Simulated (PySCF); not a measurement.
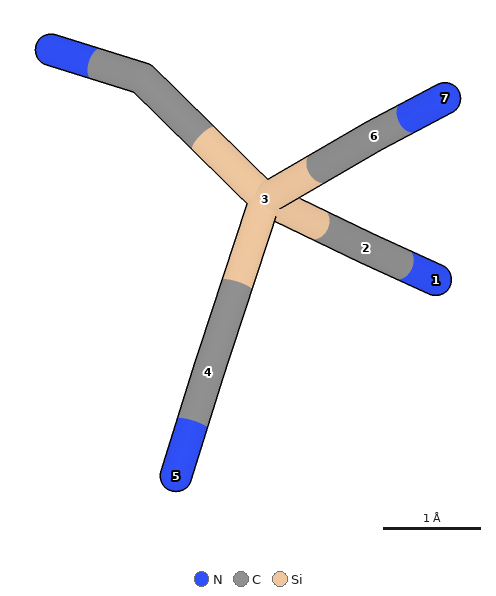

**Figure 1.** The input geometry (stick view, seen at a tilt; atoms are numbered from 1 in the order of the input). Bond lengths as drawn: C–N 1.14 to 1.15 Å and C–Si 1.86 to 1.93 Å.

**C$_{4}$N$_{4}$Si: NMR shielding calculation**

- system: C$_{4}$N$_{4}$Si, SMILES N#C[Si](C#N)(C#N)C#N
- method: GIAO PBE0/pcSseg-1 NMR shielding, non-relativistic, gas phase (PySCF 2.14.0)

The geometry comes from this level: GFN2-xTB, MD frame at 250 fs, 400 K. It belongs to a series of runs on one base structure; here: MD frame at 250 fs, 400 K. Figures and captions count atoms from 1; the log counts them from 0 in places.

## The input
```
{"job": {"kind": "nmr", "xc": "PBE0", "basis": "pcSseg-1", "pop": false}, "charge": 0, "multiplicity": 1}
N      0.426100     2.379500    -1.155900
C      0.201600     1.396300    -0.624000
Si    -0.006100    -0.335600     0.162900
C     -0.993400    -1.114900    -1.299900
N     -1.587000    -1.542100    -2.187600
C      1.654900    -1.151200     0.307100
N      2.703200    -1.614700     0.368700
C     -0.857000    -0.119800     1.808200
N     -1.769300     0.133900     2.449000
```

The first line tells a small driver script what to run in PySCF; the rest is the geometry in Å.

Hardware: 1 CPU thread, shared host.

Launched with:
```bash
OMP_NUM_THREADS=1 python <driver script> task.json out
```

## The program's output
```
coarse grid: 10216 points
cycle   1  E = -660.0161504297  dE =  1.216e+00  |g| = 8.055e-01  |ddm| = 3.280e+00
cycle   2  E = -658.9978835315  dE =  1.018e+00  |g| = 2.243e+00  |ddm| = 1.938e+00
cycle   3  E = -660.1887826514  dE = -1.191e+00  |g| = 1.098e-01  |ddm| = 1.374e+00
cycle   4  E = -660.1910046459  dE = -2.222e-03  |g| = 5.784e-02  |ddm| = 1.463e-01
cycle   5  E = -660.1916273275  dE = -6.227e-04  |g| = 1.938e-02  |ddm| = 4.192e-02
cycle   6  E = -660.1917043209  dE = -7.699e-05  |g| = 4.094e-03  |ddm| = 1.156e-02
cycle   7  E = -660.1917078708  dE = -3.550e-06  |g| = 6.842e-04  |ddm| = 2.590e-03
final grid: 100728 points
cycle   8  E = -660.2420664701  dE = -1.881e-05  |g| = 4.158e-03  |ddm| = 2.111e-02
cycle   9  E = -660.2420632446  dE =  3.226e-06  |g| = 5.696e-03  |ddm| = 6.755e-03
cycle  10  E = -660.2420687150  dE = -5.470e-06  |g| = 2.840e-03  |ddm| = 4.346e-03
cycle  11  E = -660.2420704961  dE = -1.781e-06  |g| = 2.604e-04  |ddm| = 1.504e-03
cycle  12  E = -660.2420705015  dE = -5.429e-09  |g| = 1.946e-04  |ddm| = 2.443e-04
cycle  13  E = -660.2420705094  dE = -7.908e-09  |g| = 3.501e-05  |ddm| = 1.138e-04
cycle  14  E = -660.2420705097  dE = -2.753e-10  |g| = 5.087e-06  |ddm| = 3.021e-05
```

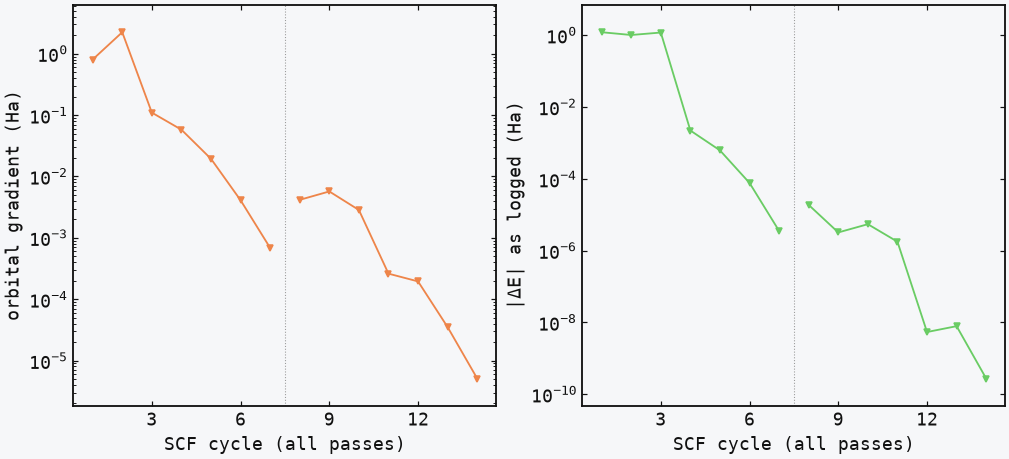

**Figure 2.** Convergence of the self-consistent field: orbital gradient and size of the energy change against the SCF cycle. The dotted line marks the change from a coarse to the final integration grid. The first 7 cycles use a coarse grid, the final grid takes over at cycle 8, and the field converges after 14 cycles in all.

```
converged SCF energy = -660.2420705097

GIAO shielding tensors (ppm)
atom      isotropic    diamagn.    paramagn.     s11        s22        s33       span
  0 N     -102.049     335.493    -437.542   -310.151   -290.726    294.729    604.880
  1 C       71.731     264.561    -192.830    -37.675    -33.851    286.721    324.396
  2 Si     471.464     875.260    -403.796    445.876    468.756    499.759     53.883
  3 C       71.684     263.481    -191.797    -36.551    -34.537    286.141    322.693
  4 N     -107.452     334.308    -441.760   -317.573   -300.419    295.637    613.210
  5 C       71.966     262.084    -190.117    -37.058    -34.505    287.461    324.519
  6 N     -118.096     333.736    -451.832   -333.829   -319.259    298.801    632.630
  7 C       71.590     264.401    -192.811    -42.568    -30.156    287.495    330.063
  8 N     -136.686     332.140    -468.826   -373.347   -332.569    295.859    669.206
```

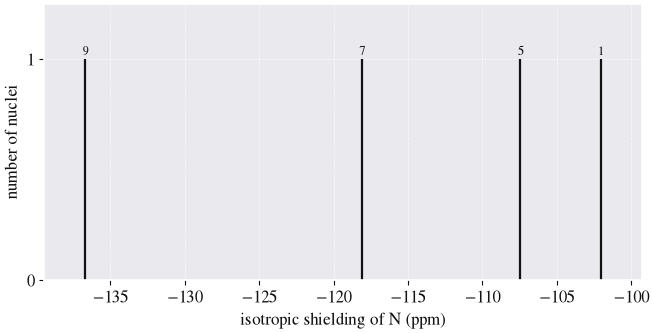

**Figure 3.** Isotropic shieldings of the nitrogen nuclei in this fixed geometry, labelled by atom number; shielding grows to the right, so chemical shift grows to the left. The least shielded is N9 (−136.7 ppm), the most shielded N1 (−102.0 ppm).

## Key numbers

| quantity | value |
| --- | --- |
| outcome | converged |
| total energy | −660.242071 hartree |
| HOMO | −11.06 eV |
| LUMO | −3.56 eV |
| dipole moment | 2.01 D |
| isotropic shielding, N | −136.7 to −102.0 ppm |
| isotropic shielding, C | 71.6 to 72.0 ppm |
| isotropic shielding, Si | 471.5 ppm |
| wall time | 41 s |
| peak memory | 0.72 GiB |

Hardware used: one thread of Intel Xeon at 2.5 GHz. The machine was shared with other jobs.
